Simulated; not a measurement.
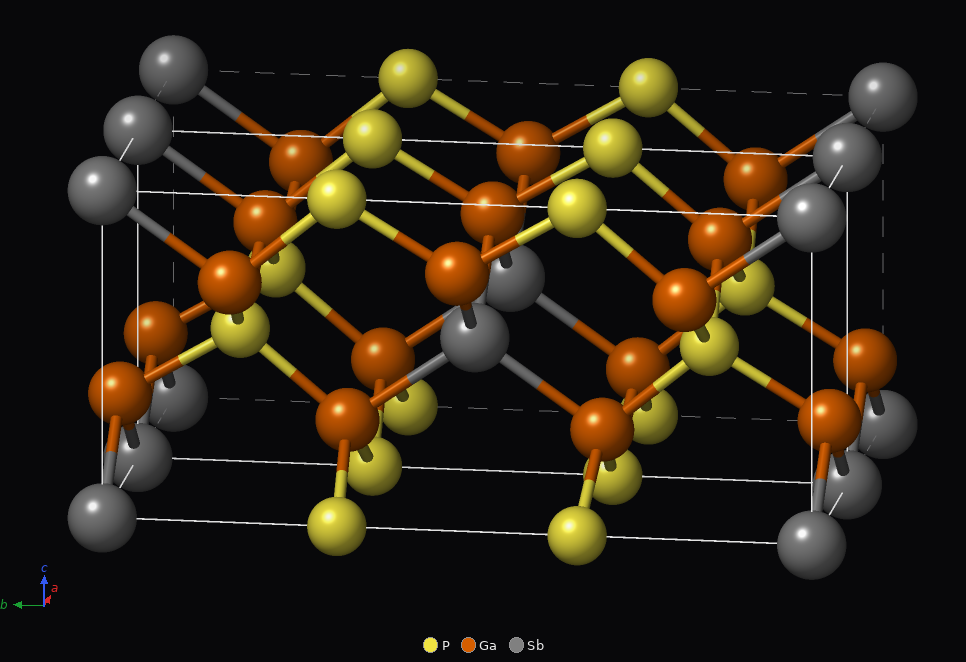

Structure drawing (ball-and-stick), viewed from a general direction. A block of 2×1×1 cells is shown, with one conventional unit cell in solid outline.

Ga3SbP2, space group Imm2 (No. 44), a = 4.01 Å, b = 12.03 Å, c = 5.67 Å, α = 90.00°, β = 90.00°, γ = 90.00°.

Computational set-up: unnamed code, difference of finished runs, DFT, PBE, plane waves, PAW, plane waves up to 420 eV.

### Classify it as metallic or gapped, with the value.

A semiconductor at this level, with a gap of 0.65 eV.

The structure was taken from a structure type filled with these elements by a generator (whether the compound takes this form wasn't checked). Earlier steps of the study, as a rule a relaxation of our own, may have changed the cell and positions, so they can lie some per cent off the listed ones. It was run through an electronic-structure code as a DFT input.
